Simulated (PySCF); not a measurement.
**CH3NaS (SMILES C[S][Na]): levels of theory compared**

Wanted: a comparison of 4 runs (PBE0/cc-pVDZ, PBE0/cc-pV(D+d)Z, PBE0/cc-pVTZ, PBE0/cc-pV(T+d)Z) of CH3NaS. Input form: a Python script.

The calculation is run with PySCF 2.14.0.

### 1 The structure to begin with

The species is CH3NaS (6 atoms), meant as a singlet with charge 0. As SMILES, `C[S][Na]`. Geometry: relaxed at PBE0-D4/def2-TZVP.

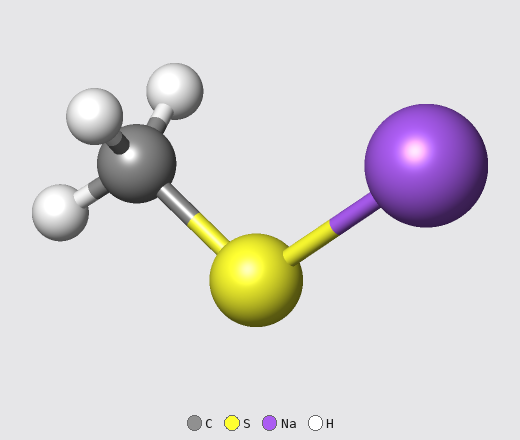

The structure, seen from a chosen angle (carbon grey, sulfur yellow, sodium purple, hydrogen white).

### 2 A single-point energy at PBE0/cc-pVDZ (run 1)

Input file input.py:

```python
from pyscf import gto, dft

molecule = gto.Mole()
molecule.atom = '''
C       -0.413100       0.331700      -0.391900
S       -0.168900      -1.222400       0.527100
Na       2.035300      -1.083000       1.651500
H       -1.385700       0.292700      -0.886900
H        0.344900       0.476700      -1.165000
H       -0.412500       1.204300       0.265200
'''
molecule.verbose = 3
molecule.max_memory = 1860
molecule.basis = 'cc-pvdz'
molecule.build()

myscf = dft.RKS(molecule)
myscf.xc = 'pbe0'
myscf.conv_tol = 1e-10
myscf.grids.level = 4
myscf.kernel()
if not myscf.converged:
    myscf = myscf.newton().run(myscf.mo_coeff, myscf.mo_occ)

energy = myscf.e_tot
print('Final energy', energy)
```

Launch:

```console
$ OMP_NUM_THREADS=1 python input.py
```

What it wrote:

```text
converged SCF energy = -600.1269304117
Final energy -600.1269304117003
```

Wall time 6 s (1 thread of Arm Neoverse V2, shared host); peak memory 0.33 GiB.

### 3 A single-point energy at PBE0/cc-pV(D+d)Z (run 2)

Input file job.py:

```python
# C[S][Na]
from pyscf import gto, dft

mol = gto.M(
    atom=[
    ('C', (-0.413100, 0.331700, -0.391900)),
    ('S', (-0.168900, -1.222400, 0.527100)),
    ('Na', (2.035300, -1.083000, 1.651500)),
    ('H', (-1.385700, 0.292700, -0.886900)),
    ('H', (0.344900, 0.476700, -1.165000)),
    ('H', (-0.412500, 1.204300, 0.265200)),
],
    verbose=3,
    max_memory=1860,
    basis='cc-pv(d+d)z',
)

calc0 = dft.RKS(mol)
calc0.xc = 'pbe0'
calc0.conv_tol = 1e-10
calc0.grids.level = 4
calc0.kernel()
if not calc0.converged:
    calc0 = calc0.newton().run(calc0.mo_coeff, calc0.mo_occ)

energy = calc0.e_tot
print('E = %.10f Eh' % energy)
```

Launch:

```console
$ OMP_NUM_THREADS=1 python job.py
```

What it wrote:

```text
converged SCF energy = -600.129981602173
E = -600.1299816022 Eh
```

It took 7.2 s on 1 thread of Arm Neoverse V2, shared host; peak memory 0.37 GiB.

### 4 A single-point energy at PBE0/cc-pVTZ (run 3)

Input file input.py:

```python
from pyscf import gto, dft

system = gto.M(
    atom=[
    ('C', (-0.413100, 0.331700, -0.391900)),
    ('S', (-0.168900, -1.222400, 0.527100)),
    ('Na', (2.035300, -1.083000, 1.651500)),
    ('H', (-1.385700, 0.292700, -0.886900)),
    ('H', (0.344900, 0.476700, -1.165000)),
    ('H', (-0.412500, 1.204300, 0.265200)),
],
    basis='cc-pvtz',
    verbose=3,
    max_memory=1860,
    charge=0,
)

mf = dft.RKS(system, xc='pbe0')
mf.conv_tol = 1e-10
mf.grids.level = 4
mf.kernel()
if not mf.converged:
    mf = mf.newton().run(mf.mo_coeff, mf.mo_occ)

e_final = mf.e_tot
print(f'total energy: {e_final:.8f} hartree')
```

Launch:

```console
$ OMP_NUM_THREADS=1 python input.py
```

What it wrote:

```text
converged SCF energy = -600.162454313354
total energy: -600.16245431 hartree
```

It took 17 s on 1 thread of Arm Neoverse V2, shared host; peak memory 0.86 GiB.

### 5 The energy at PBE0/cc-pV(T+d)Z (run 4)

Input file job.py:

```python
# C[S][Na]
from pyscf import gto, dft

mol = gto.M(
    atom='''
C       -0.413100       0.331700      -0.391900
S       -0.168900      -1.222400       0.527100
Na       2.035300      -1.083000       1.651500
H       -1.385700       0.292700      -0.886900
H        0.344900       0.476700      -1.165000
H       -0.412500       1.204300       0.265200
''',
    max_memory=1860,
    verbose=4,
    spin=0,
    basis='cc-pv(t+d)z',
)

mf = dft.RKS(mol, xc='pbe0')
mf.conv_tol = 1e-10
mf.grids.level = 4
mf.kernel()
if not mf.converged:
    mf = mf.newton().run(mf.mo_coeff, mf.mo_occ)

e_final = mf.e_tot
print(f'total energy: {e_final:.8f} hartree')
```

Launch:

```console
$ OMP_NUM_THREADS=1 python job.py
```

What it wrote:

```text
PySCF version 2.14.0

[... 75 lines left out ...]
converged SCF energy = -600.16439625525
total energy: -600.16439626 hartree
```

Wall time 22 s (1 thread of Arm Neoverse V2, shared host); peak memory 1 GiB.

### 6 The series

```
run             level  energy (Eh)  dipole moment (D)  HOMO energy (eV)  LUMO energy (eV)  wall time
  1      PBE0/cc-pVDZ  -600.126930               7.71             -4.64             -1.65        6 s
  2  PBE0/cc-pV(D+d)Z  -600.129982               7.66             -4.64             -1.63      7.2 s
  3      PBE0/cc-pVTZ  -600.162454               7.83             -4.74             -1.63       17 s
  4  PBE0/cc-pV(T+d)Z  -600.164396               7.78             -4.75             -1.61       22 s
```

Convergence of the total energy of singlet CH3NaS with the basis set, against the last point:

```
  basis set  from the last (mEh)  wall time
    cc-pVDZ              +37.466        6 s
cc-pV(D+d)Z              +34.415      7.2 s
    cc-pVTZ               +1.942       17 s
cc-pV(T+d)Z               +0.000       22 s
```

Convergence of the dipole moment of singlet CH3NaS with the basis set, against the last point:

```
  basis set  from the last (D)  wall time
    cc-pVDZ            -0.0658        6 s
cc-pV(D+d)Z            -0.1199      7.2 s
    cc-pVTZ            +0.0469       17 s
cc-pV(T+d)Z            +0.0000       22 s
```

### 7 What came out

| quantity | value |
| --- | --- |
| run 4: total energy | -600.16440 Eh |
| run 4: dipole moment | 7.78 D |
| run 4: HOMO energy | -4.75 eV |
| run 4: LUMO energy | -1.61 eV |
| run 4: HOMO–LUMO gap | 3.14 eV |

**Reading.** The dipole moment (its size) runs from 7.66 D (PBE0/cc-pV(D+d)Z) to 7.83 D (PBE0/cc-pVTZ). The HOMO–LUMO gap runs from 2.98 eV (PBE0/cc-pVDZ) to 3.14 eV (PBE0/cc-pV(T+d)Z). All runs together took 53 s, the longest 22 s.
